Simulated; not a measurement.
# GaPNH$_{5}$Cl$_{2}$: geometry relaxation (part 1 of 2)

System: GaPNH$_{5}$Cl$_{2}$.
Method: RKS PBE0/def2-SVP.

The input holds or restrains some coordinates. It belongs to a series of runs on one base structure; here: pulled along the bonds that form and break, towards end B.

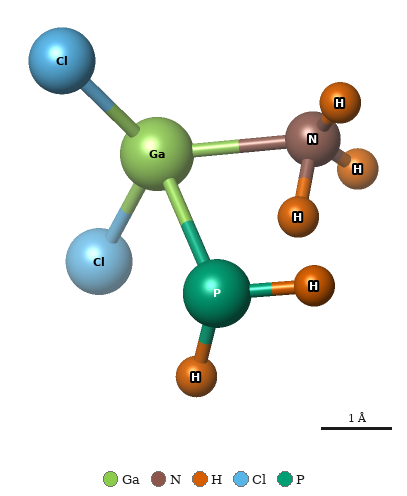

Figure 1. The starting structure (ball-and-stick view, seen at a tilt). Sticks mark near contacts. Bond lengths as drawn: Cl–Ga 2.24 Å, Ga–N 2.28 Å, Ga–P 2.59 Å, H–N 1.06 to 1.31 Å and H–P 1.42 Å.

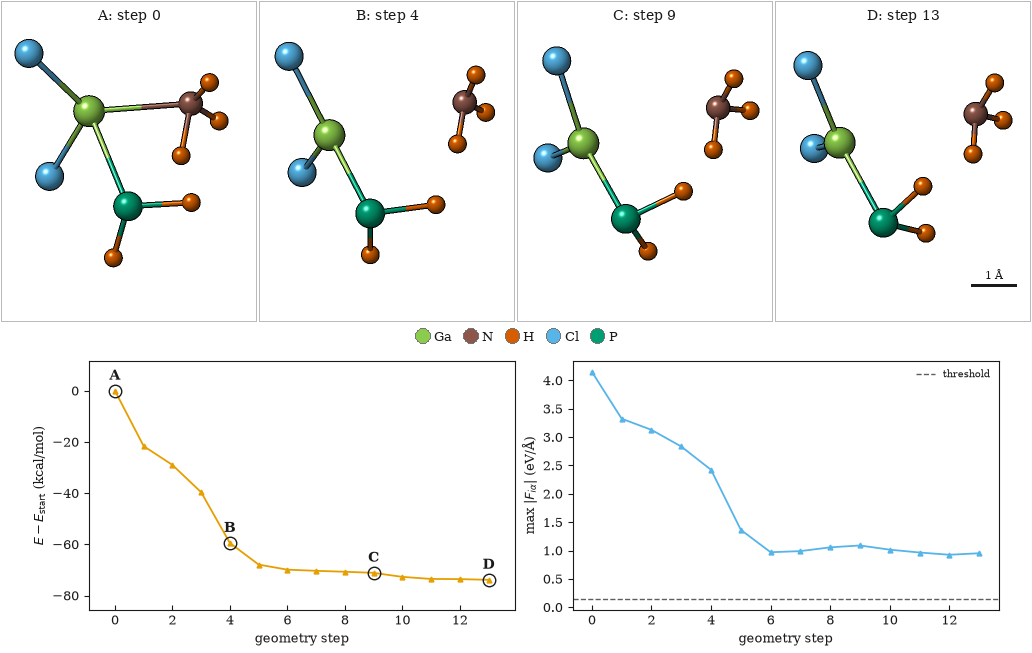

Figure 2. Frames of the restrained relaxation (ball-and-stick view, seen at a tilt) above the curves, on which the letters mark them (the first geometry is step 0 here and step 1 in the log).

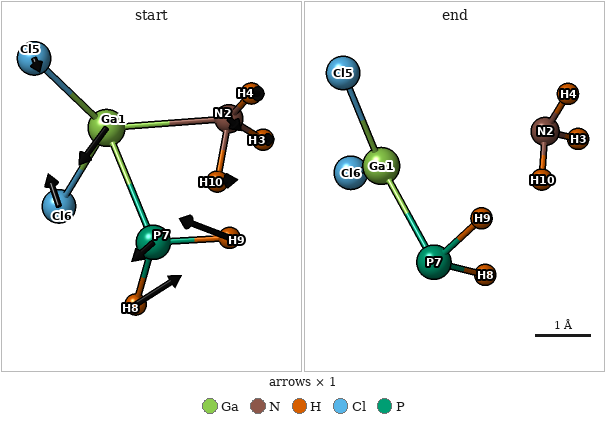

Figure 3. Before (left) and after (right) the restrained relaxation, at one scale (ball-and-stick view, seen at a tilt). The black arrows give the displacements, at true length. Over 13 geometry steps the energy falls by 73.9 kcal/mol. The largest force component goes from 4.2 to 0.95 eV/Å. The atom that moves furthest after the best rigid fit is H9 (1.28 Å). By element the largest moves are H 1.28 Å, Ga 0.93 Å, Cl 0.72 Å, P 0.58 Å, N 0.37 Å. Among the contacts that change: Ga1–N2 2.280 → 3.110 Å, Ga1–P7 2.590 → 2.296 Å, N2–H10 1.315 → 1.038 Å, Ga1–Cl5 2.240 → 2.149 Å. Among the angles that change: Cl6–Ga1–P7 84.6° → 120.9°, Ga1–P7–H8 109.5° → 94.1°, H8–P7–H9 109.4° → 94.4°. (Atoms are counted from 1 in the order of the input.)

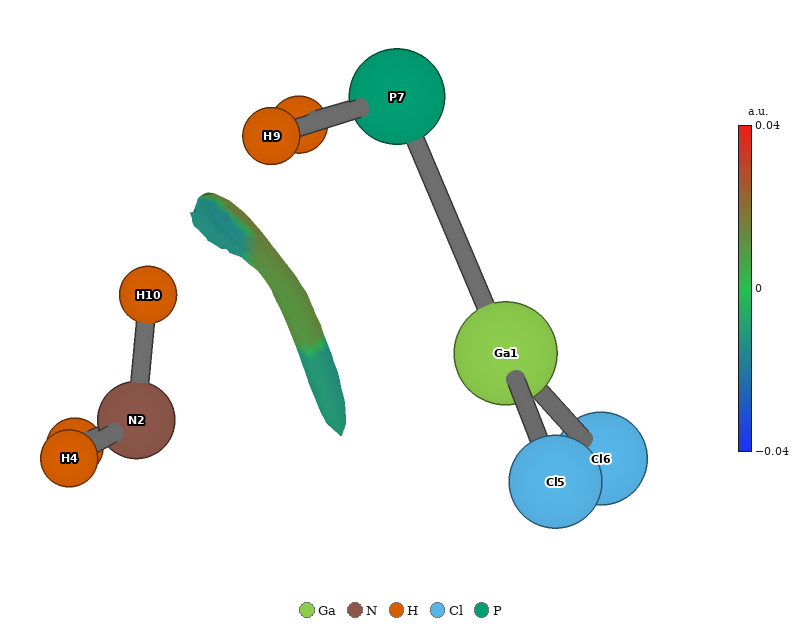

Figure 4. Non-covalent interaction (NCI) plot: the surface where the reduced density gradient is 0.4, for densities under 0.05 a.u., coloured by sign(λ₂)ρ; seen face on.

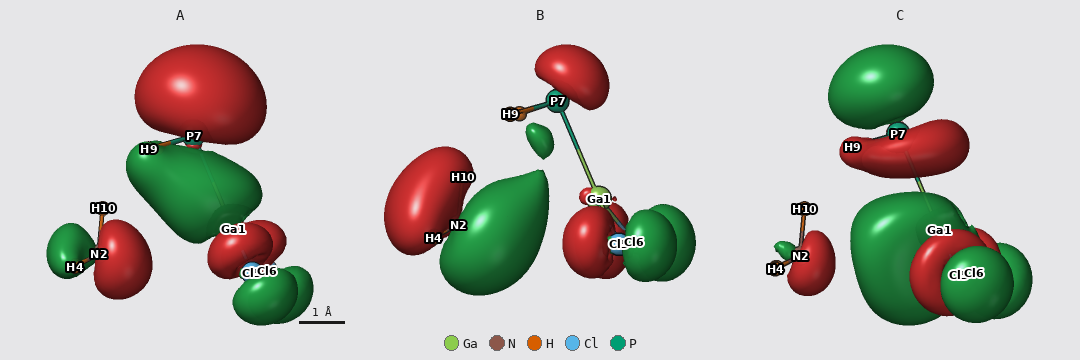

Figure 5. Three frontier orbitals at ±0.08 Å⁻³ᐟ² (green and red are the two phases). B is the HOMO−1 (−8.35 eV). A is the HOMO (−7.67 eV). C is the LUMO (−0.81 eV). By Hirshfeld shares it lies mainly on Ga1 (40 %), P7 (20 %), Cl5 (15 %) and Cl6 (15 %). The HOMO–LUMO gap is 6.86 eV between the orbital energies.

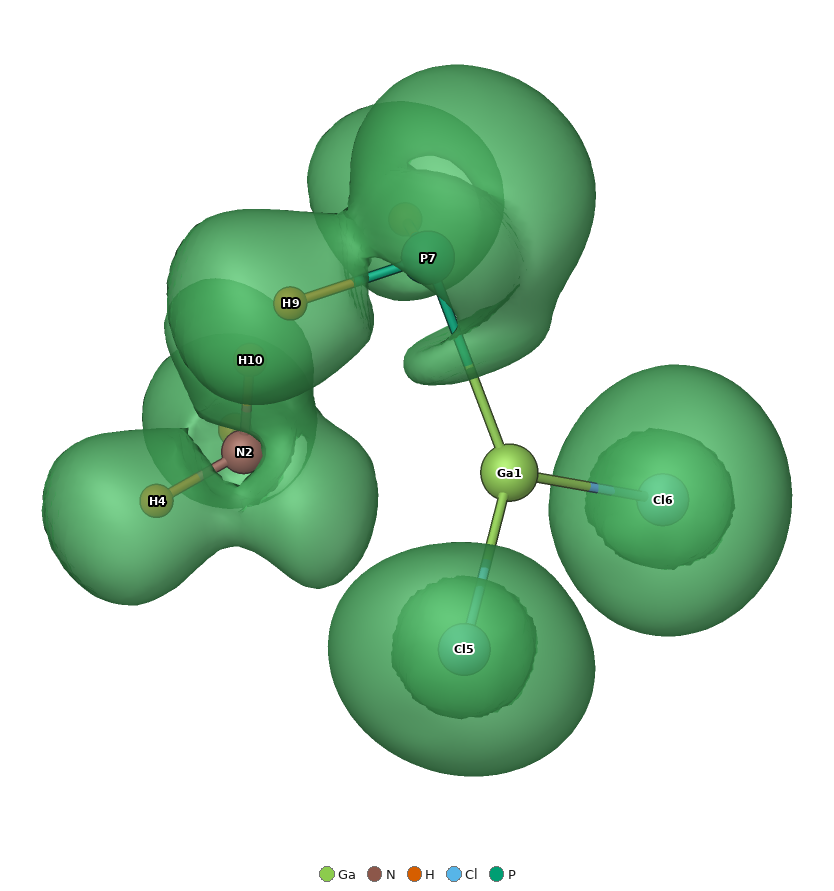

Figure 6. Isosurface of the ELF at 0.75 (green), seen at a tilt. Core shells and regions of very low density are left out. Profiles from the grid: Ga1···N2 (3.11 Å): the ELF is only about 0.10 between them. Ga–Cl (2.15 Å): the ELF peaks at about 0.85 in the valence shell of Cl, 0.8 Å from its nucleus, and is about 0.55 at the midpoint.

The input that produced these results follows, with the program's output.

### Input file
```yaml
crystal:
  periodic: [false, false, false]
  atoms:
    - { symbol: Ga, position_ang: [0.0, 0.0, 0.0] }
    - { symbol: "N", position_ang: [0.0, 0.0, 2.28] }
    - { symbol: H, position_ang: [-0.877, -0.2713, 2.81] }
    - { symbol: H, position_ang: [0.877, 0.2713, 2.81] }
    - { symbol: Cl, position_ang: [1.9398, 0.0, -1.12] }
    - { symbol: Cl, position_ang: [-1.9398, 0.0, -1.12] }
    - { symbol: P, position_ang: [-0.7536, 2.3395, 0.8167] }
    - { symbol: H, position_ang: [-2.0612, 2.6114, 0.3345] }
    - { symbol: H, position_ang: [-0.7581, 2.3672, 2.2364] }
    - { symbol: H, position_ang: [-0.396, 1.2295, 2.0344] }
basis:
  gaussian: { orbitals: def2-SVP }
hamiltonian:
  xc: pbe0
relax:
  f_tol: 0.15
  max_steps: 25
  restrain:
    - { distance: [0, 6], at: 2.29, k: 30.0 }
    - { distance: [9, 1], at: 1.06, k: 30.0 }
    - { distance: [0, 1], at: 3.13, k: 30.0 }
    - { distance: [9, 6], at: 2.62, k: 30.0 }
output:
  orbitals: {}
```

Run as:
```bash
dft run input.yaml --threads 4 --pin off --max-ram 5120MiB --backend cpu --events-out ev --progress --plain --runs-dir out
```

### Output
```
The last accepted step is kept in [file] (removed where the run ends without a failure and the disk answers)
Engine: dft, aarch64-unknown-linux-gnu
Functional definition: PBE0
  parameter a = 0.25
  parameter kappa = 0.804
  parameter beta = 0.06672455060314922
  exchange = (1 - a)*pbe_x(kappa = kappa, mu = beta*pi^2/3) + a*exact_x
  correlation = pbe_c(beta = beta)
1280 factors; integrals over basis functions are off by at most 3.4e-4 eV
mean field evaluation 1: about -88239.8960 eV, gradient 5.0e1 eV
mean field evaluation 2: about -88229.0005 eV, gradient 8.3e1 eV
mean field evaluation 4: about -88244.9934 eV, gradient 4.7e0 eV
mean field evaluation 8: about -88245.0529 eV, gradient 6.1e-2 eV
mean field evaluation 16: about -88245.0529 eV, gradient 2.6e-5 eV
mean field -88245.05294858 eV, -3242.9458812151 hartree, gradient 2.6e-5 eV, S^2 0.000000; 0 other end points of the search recorded, 0 dependent functions left out
the calculation of the forces begins
reference -88245.05297762 eV, -3242.9458822823 hartree; 46, 46 occupied and 79, 79 virtual orbitals, 1280 factors
relax step   1: F+E_penalty+E_count = -88245.05294858 eV  Δ(F+E_penalty+E_count) = +0.000e0 eV  max|allowed force component| = 4.151e0 eV/Å  E_restraint = 26.24566615 eV  max|allowed force component, restraints' pulls added| = 2.975e1 eV/Å  Δτ_max = 0.0000 Å  (27 SCF iters, accepted)
  distance Ga 0 - P 6 = 2.5900 Å
  distance H 9 - N 1 = 1.3148 Å
  distance Ga 0 - N 1 = 2.2800 Å
  distance H 9 - P 6 = 1.6861 Å
these checks for a lower state are left out or cut short: starts, cluster_reference, orbital_swaps, neighbouring_geometries, increment
1280 factors; integrals over basis functions are off by at most 6.1e-4 eV
mean field -88245.99108668 eV, -3242.9803571544 hartree, gradient 1.0e-5 eV, S^2 0.000000; 0 other end points of the search recorded, 0 dependent functions left out
[... from here on the field's lines of each further geometry are left out, up to the last ...]
relax step   2: F+E_penalty+E_count = -88245.99108668 eV  Δ(F+E_penalty+E_count) = -9.381e-1 eV  max|allowed force component| = 3.325e0 eV/Å  E_restraint = 11.98425130 eV  max|allowed force component, restraints' pulls added| = 1.781e1 eV/Å  Δτ_max = 0.1949 Å  (35 SCF iters, accepted)
relax step   3: F+E_penalty+E_count = -88246.30972504 eV  Δ(F+E_penalty+E_count) = -3.186e-1 eV  max|allowed force component| = 3.128e0 eV/Å  E_restraint = 3.51472454 eV  max|allowed force component, restraints' pulls added| = 7.374e0 eV/Å  Δτ_max = 0.1935 Å  (30 SCF iters, accepted)
relax step   4: F+E_penalty+E_count = -88246.77265720 eV  Δ(F+E_penalty+E_count) = -4.629e-1 eV  max|allowed force component| = 2.835e0 eV/Å  E_restraint = 0.54511502 eV  max|allowed force component, restraints' pulls added| = 3.246e0 eV/Å  Δτ_max = 0.1948 Å  (30 SCF iters, accepted)
relax step   5: F+E_penalty+E_count = -88247.63199705 eV  Δ(F+E_penalty+E_count) = -8.593e-1 eV  max|allowed force component| = 2.423e0 eV/Å  E_restraint = 0.02499727 eV  max|allowed force component, restraints' pulls added| = 1.491e0 eV/Å  Δτ_max = 0.1945 Å  (28 SCF iters, accepted)
relax step   6: F+E_penalty+E_count = -88247.99752341 eV  Δ(F+E_penalty+E_count) = -3.655e-1 eV  max|allowed force component| = 1.365e0 eV/Å  E_restraint = 0.03041785 eV  max|allowed force component, restraints' pulls added| = 1.040e0 eV/Å  Δτ_max = 0.1941 Å  (28 SCF iters, accepted)
relax step   7: F+E_penalty+E_count = -88248.08335853 eV  Δ(F+E_penalty+E_count) = -8.584e-2 eV  max|allowed force component| = 9.701e-1 eV/Å  E_restraint = 0.02632244 eV  max|allowed force component, restraints' pulls added| = 2.349e-1 eV/Å  Δτ_max = 0.2000 Å  (28 SCF iters, accepted)
relax step   8: F+E_penalty+E_count = -88248.10291599 eV  Δ(F+E_penalty+E_count) = -1.956e-2 eV  max|allowed force component| = 9.900e-1 eV/Å  E_restraint = 0.02561384 eV  max|allowed force component, restraints' pulls added| = 1.814e-1 eV/Å  Δτ_max = 0.0714 Å  (29 SCF iters, accepted)
relax step   9: F+E_penalty+E_count = -88248.11865761 eV  Δ(F+E_penalty+E_count) = -1.574e-2 eV  max|allowed force component| = 1.057e0 eV/Å  E_restraint = 0.01920382 eV  max|allowed force component, restraints' pulls added| = 4.407e-1 eV/Å  Δτ_max = 0.1987 Å  (28 SCF iters, accepted)
relax step  10: F+E_penalty+E_count = -88248.13730520 eV  Δ(F+E_penalty+E_count) = -1.865e-2 eV  max|allowed force component| = 1.089e0 eV/Å  E_restraint = 0.01952430 eV  max|allowed force component, restraints' pulls added| = 7.591e-1 eV/Å  Δτ_max = 0.1939 Å  (27 SCF iters, accepted)
relax step  11: F+E_penalty+E_count = -88248.20546525 eV  Δ(F+E_penalty+E_count) = -6.816e-2 eV  max|allowed force component| = 1.015e0 eV/Å  E_restraint = 0.01798543 eV  max|allowed force component, restraints' pulls added| = 2.956e-1 eV/Å  Δτ_max = 0.2000 Å  (28 SCF iters, accepted)
relax step  12: F+E_penalty+E_count = -88248.24038821 eV  Δ(F+E_penalty+E_count) = -3.492e-2 eV  max|allowed force component| = 9.652e-1 eV/Å  E_restraint = 0.01664792 eV  max|allowed force component, restraints' pulls added| = 1.345e-1 eV/Å  Δτ_max = 0.1999 Å  (28 SCF iters, accepted)
relax step  13: F+E_penalty+E_count = -88248.24353472 eV  Δ(F+E_penalty+E_count) = -3.147e-3 eV  max|allowed force component| = 9.255e-1 eV/Å  E_restraint = 0.01720304 eV  max|allowed force component, restraints' pulls added| = 3.869e-1 eV/Å  Δτ_max = 0.1946 Å  (28 SCF iters, accepted)
the calculation of the forces begins
reference -88248.25551659 eV, -3243.0635734186 hartree; 46, 46 occupied and 79, 79 virtual orbitals, 1280 factors
```

The PBE0/def2-SVP relaxation behind this (10 atoms in its input) needed 37 s of wall time on 4 threads of Arm Neoverse V1, with a peak memory of 0.36 GiB. The host was shared with other jobs. The program was a development build.
